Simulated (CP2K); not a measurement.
# CH6BFSSi (SMILES B[SiH](F)SC) at MNDO

Aim: the vertical electron affinity of CH6BFSSi at MNDO, from 2 runs. 

The calculation is run with CP2K 2026.2.

3 further runs of the same task are left out: 3 set aside as unsound or not needed.

## 1. Starting point

The species is CH6BFSSi (11 atoms), meant as a singlet with charge 0. SMILES: `B[SiH](F)SC`. Geometry: a rough force-field guess. This is one conformer, not always the lowest.

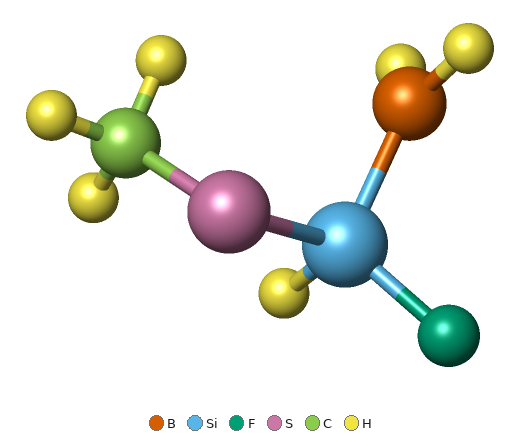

Viewed from a chosen angle; boron orange, silicon blue, fluorine teal, sulfur pink, carbon green, hydrogen yellow.

## 2. Energy and forces at MNDO

calc.inp reads:

```
&GLOBAL
   PROJECT_NAME calc
   RUN_TYPE ENERGY_FORCE
   PRINT_LEVEL MEDIUM
&END GLOBAL

&FORCE_EVAL
   METHOD QUICKSTEP
   &DFT
      &QS
         METHOD MNDO
         EPS_DEFAULT 1.0E-10
         &SE
            &COULOMB
               CUTOFF [angstrom] 50
               RC_RANGE [angstrom] 0
            &END COULOMB
            &EXCHANGE
               CUTOFF [angstrom] 50
               RC_RANGE [angstrom] 0
            &END EXCHANGE
         &END SE
      &END QS
      &POISSON
         PERIODIC NONE
         POISSON_SOLVER ANALYTIC
      &END POISSON
      &SCF
         SCF_GUESS ATOMIC
         EPS_SCF 1.0E-06
         MAX_SCF 40
         &OT
            MINIMIZER DIIS
            PRECONDITIONER FULL_ALL
         &END OT
         &OUTER_SCF
            EPS_SCF 1.0E-06
            MAX_SCF 8
         &END OUTER_SCF
      &END SCF
      &PRINT
         &MOMENTS
            PERIODIC F
            REFERENCE COM
            MAX_MOMENT 1
         &END MOMENTS
         &MO_CUBES
            NLUMO 3
            NHOMO -1
            WRITE_CUBE F
         &END MO_CUBES
         &HIRSHFELD OFF
         &END HIRSHFELD
      &END PRINT
   &END DFT
   &SUBSYS
      &CELL
         ABC 13.7 14.5 14.4
         PERIODIC NONE
      &END CELL
      &COORD
         B      5.895300     8.520100     7.590650
         Si     6.158700     6.885900     6.653150
         F      5.970200     7.136500     4.979850
         S      8.225900     6.192700     7.076750
         C      7.786600     5.741000     8.791450
         H      6.540500     9.512100     7.363050
         H      5.000300     8.649100     8.373450
         H      5.214100     5.907700     7.085850
         H      7.487400     6.669300     9.420150
         H      8.699700     5.325000     9.298250
         H      6.967000     4.987900     8.872850
      &END COORD
   &END SUBSYS
   &PRINT
      &FORCES ON
      &END FORCES
   &END PRINT
&END FORCE_EVAL
```

On the command line:

```sh
$ OMP_NUM_THREADS=1 cp2k.psmp -i calc.inp -o calc.out
```

Output:

```text
CP2K| version string:                                       CP2K version 2026.2
 CP2K| Input file name                                                  calc.inp

 GLOBAL| Basis set file name                                           BASIS_SET
 GLOBAL| Potential file name                                           POTENTIAL
 GLOBAL| Coordinate file name                                      __STD_INPUT__
 GLOBAL| Method name                                                        CP2K
 GLOBAL| Project name                                                       calc
 GLOBAL| Run type                                                   ENERGY_FORCE
 GLOBAL| FFT library                                                       FFTW3
 GLOBAL| Diagonalization library                                       ScaLAPACK
 GLOBAL| Global print level                                               MEDIUM
 GLOBAL| Total number of message passing processes                             1
 GLOBAL| Number of threads for this process                                    1
 GLOBAL| CPU model name                                                  UNKNOWN

 CELL| Volume [angstrom^3]:                                          2860.560000
 CELL| Vector a [angstrom]:      13.700     0.000     0.000   |a| =    13.700000
 CELL| Vector b [angstrom]:       0.000    14.500     0.000   |b| =    14.500000
 CELL| Vector c [angstrom]:       0.000     0.000    14.400   |c| =    14.400000
 CELL| Angle (b,c), alpha [degree]:                                    90.000000
 CELL| Angle (a,c), beta  [degree]:                                    90.000000
 CELL| Angle (a,b), gamma [degree]:                                    90.000000
 CELL| Numerically orthorhombic:                                             YES
 CELL| Periodicity                                                          NONE

 GENERATE|  Preliminary Number of Bonds generated:                             0
 GENERATE|  Achieved consistency in connectivity generation.

                                   2008 - 2015

 SEMIEMPIRICAL|                             Coulomb Integral cutoff/taper values
 SEMIEMPIRICAL| Cutoff [a.u.]                                             94.486
 SEMIEMPIRICAL| Taper  [a.u.]                                             94.486
 SEMIEMPIRICAL| Range  [a.u.]                                              0.000

 SEMIEMPIRICAL|                            Exchange Integral cutoff/taper values
 SEMIEMPIRICAL| Cutoff [a.u.]                                             94.486
 SEMIEMPIRICAL| Taper  [a.u.]                                             94.486
 SEMIEMPIRICAL| Range  [a.u.]                                              0.000

 ATOMIC KIND INFORMATION

  1. Atomic kind: B                                     Number of atoms:       1

     Orbital Basis Set                                              Boron_STO-6G

       Number of orbital shell sets:                                           2
       Number of orbital shells:                                               2
       Number of primitive Cartesian functions:                               12
       Number of Cartesian basis functions:                                    4
       Number of spherical basis functions:                                    4
       Norm type:                                                              2

     AE Potential information for                                          Boron
       Gaussian exponent of the core charge distribution:               2.974420
       Electronic configuration (s p d ...):                       2   1   0   0

  2. Atomic kind: Si                                    Number of atoms:       1

     Orbital Basis Set                                            Silicon_STO-6G

       Number of orbital shell sets:                                           2
       Number of orbital shells:                                               2
       Number of primitive Cartesian functions:                               12
       Number of Cartesian basis functions:                                    4
       Number of spherical basis functions:                                    4
       Norm type:                                                              2

     AE Potential information for                                        Silicon
       Gaussian exponent of the core charge distribution:               1.623245
       Electronic configuration (s p d ...):                       2   2   0   0

  3. Atomic kind: F                                     Number of atoms:       1

     Orbital Basis Set                                           Fluorine_STO-6G

       Number of orbital shell sets:                                           2
       Number of orbital shells:                                               2
       Number of primitive Cartesian functions:                               12
       Number of Cartesian basis functions:                                    4
       Number of spherical basis functions:                                    4
       Norm type:                                                              2

     AE Potential information for                                       Fluorine
       Gaussian exponent of the core charge distribution:               3.858025
       Electronic configuration (s p d ...):                       2   5   0   0

  4. Atomic kind: S                                     Number of atoms:       1

     Orbital Basis Set                                             Sulfur_STO-6G

[... 117 lines left out ...]
  eps_taylor     :   0.10000E-15                  max_taylor     :             4
  ----------------------------------- OT ---------------------------------------

  Step     Update method      Time    Convergence         Total energy    Change
  ------------------------------------------------------------------------------
     1 OT DIIS     0.15E+00    0.0     0.31078009       -34.4887204190 -3.45E+01
     2 OT DIIS     0.15E+00    0.0     0.59728390       -34.5860088816 -9.73E-02
     3 OT DIIS     0.15E+00    0.0     0.22474164       -36.9963956328 -2.41E+00
[... 36 lines of this table left out ...]
    40 OT DIIS     0.15E+00    0.0     0.00073361       -39.6800495591 -4.01E-05

  Leaving inner SCF loop after reaching    40 steps.

  Core-core repulsion energy [eV]:                           1898.67247141761345
  Core Hamiltonian energy [eV]:                             -1745.49136052272615
  Two-electron integral energy [eV]:                        -2465.86034178965656
  Electronic energy [eV]:                                   -2978.42153141755443

  Total energy [eV]:                                        -1079.74905999994098

  Atomic reference energy [eV]:                              1077.03970198948423
  Heat of formation [kcal/mol]:                               -62.47928494410053

  outer SCF iter =    1 RMS gradient =   0.73E-03 energy =        -39.6800495591

  ----------------------------------- OT ---------------------------------------
  Minimizer      : DIIS                : direct inversion
                                         in the iterative subspace
                                         using   7 DIIS vectors
                                         safer DIIS on
  Preconditioner : FULL_ALL            : diagonalization, state selective
  Precond_solver : DEFAULT
  stepsize       :    0.15000000                  energy_gap     :    0.08000000
  eps_taylor     :   0.10000E-15                  max_taylor     :             4
  ----------------------------------- OT ---------------------------------------

  Step     Update method      Time    Convergence         Total energy    Change
  ------------------------------------------------------------------------------
     1 OT DIIS     0.15E+00    0.0     0.00309524       -39.6800969014 -4.73E-05
     2 OT DIIS     0.15E+00    0.0     0.00181201       -39.6805398442 -4.43E-04
     3 OT DIIS     0.15E+00    0.0     0.00036952       -39.6807788162 -2.39E-04
[... 5 lines of this table left out ...]
     9 OT DIIS     0.15E+00    0.0     0.00000036       -39.6807932433 -1.63E-10

  *** SCF run converged in     9 steps ***

  Core-core repulsion energy [eV]:                           1898.67247141761345
  Core Hamiltonian energy [eV]:                             -1745.18210174471437
  Two-electron integral energy [eV]:                        -2466.51933269936762
  Electronic energy [eV]:                                   -2978.44176809439841

  Total energy [eV]:                                        -1079.76929667678473

  Atomic reference energy [eV]:                              1077.03970198948423
  Heat of formation [kcal/mol]:                               -62.94595383538927

  outer SCF iter =    2 RMS gradient =   0.36E-06 energy =        -39.6807932433
  outer SCF loop converged in   2 iterations or   49 steps

 POPULATION ANALYSIS

  # Atom   Element   Kind        Atomic population                    Net charge
       1      B         1                 3.114835                     -0.114835
       2      Si        2                 2.622850                      1.377150
       3      F         3                 7.499098                     -0.499098
[... 7 lines of this table left out ...]
      11      H         6                 0.990723                      0.009277
 # Total charge                          30.000000                     -0.000000

 SE_DIPOLE| Dipole type                                             non-periodic
 SE_DIPOLE| Moment [a.u.]           0.73942835       0.11217144      -0.96558234
 SE_DIPOLE| Moment [Debye]          1.87943922       0.28511134      -2.45426528
 SE_DIPOLE| Derivative [a.u.]       0.00000000       0.00000000       0.00000000

 *** WARNING in qs_scf_post_se.F:140 :: Printing of MO cube files not ***
 *** implemented for Semi-Empirical method.                           ***

 ENERGY| Total FORCE_EVAL ( QS ) energy [hartree]            -39.680793243335003

 FORCES| Atomic forces [hartree/bohr]
 FORCES|   Atom     x               y               z               |f|
 FORCES|      1 -7.45201069E-03  2.71261022E-02  1.34096500E-03   2.81630267E-02
 FORCES|      2  1.17187289E-02 -9.44588777E-03 -6.73646039E-02   6.90256711E-02
 FORCES|      3  9.66438598E-03 -1.43486505E-02  7.40003385E-02   7.59956198E-02
[... 8 lines of this table left out ...]
 FORCES| Sum     9.29811783E-16  4.30211422E-16 -8.32667268E-17
 FORCES| Total atomic force                                       1.02789356E-15

 MEMORY| Estimated peak process memory [MiB]                                 139

 -------------------------------------------------------------------------------
 ----                             MULTIGRID INFO                            ----
 -------------------------------------------------------------------------------
 total grid count     :          4422              cutoff [a.u.]            1.00

 -------------------------------------------------------------------------------
 -                                                                             -
 -                                T I M I N G                                  -
 -                                                                             -
 -------------------------------------------------------------------------------
 SUBROUTINE                       CALLS  ASD         SELF TIME        TOTAL TIME
                                MAXIMUM       AVERAGE  MAXIMUM  AVERAGE  MAXIMUM
 CP2K                                 1  1.0    0.003    0.003    0.583    0.583
 qs_forces                            1  2.0    0.000    0.000    0.572    0.572
 qs_energies                          1  3.0    0.000    0.000    0.569    0.569
 scf_env_do_scf                       1  4.0    0.000    0.000    0.565    0.565
 scf_env_do_scf_inner_loop           49  5.0    0.003    0.003    0.551    0.551
 qs_scf_new_mos                      49  6.0    0.000    0.000    0.501    0.501
 qs_scf_loop_do_ot                   49  7.0    0.000    0.000    0.501    0.501
 ot_scf_mini                         49  8.0    0.001    0.001    0.478    0.478
 dbcsr_multiply_generic            1063 11.3    0.026    0.026    0.433    0.433
 ot_mini                             49  9.0    0.000    0.000    0.331    0.331
 qs_ot_get_derivative                49 10.0    0.000    0.000    0.255    0.255
 make_m2s                          2126 12.3    0.013    0.013    0.182    0.182
 qs_ot_get_derivative_diag           39 11.0    0.001    0.001    0.162    0.162
 multiply_cannon                   1063 12.3    0.069    0.069    0.120    0.120
 qs_ot_get_p                         51  8.9    0.000    0.000    0.106    0.106
 -------------------------------------------------------------------------------

 -------------------------------------------------------------------------------
```

Run time: 0.95 s. Hardware: 1 thread of Arm Neoverse N1, shared host; peak memory 0.14 GiB.

[end of part 1 of 2]
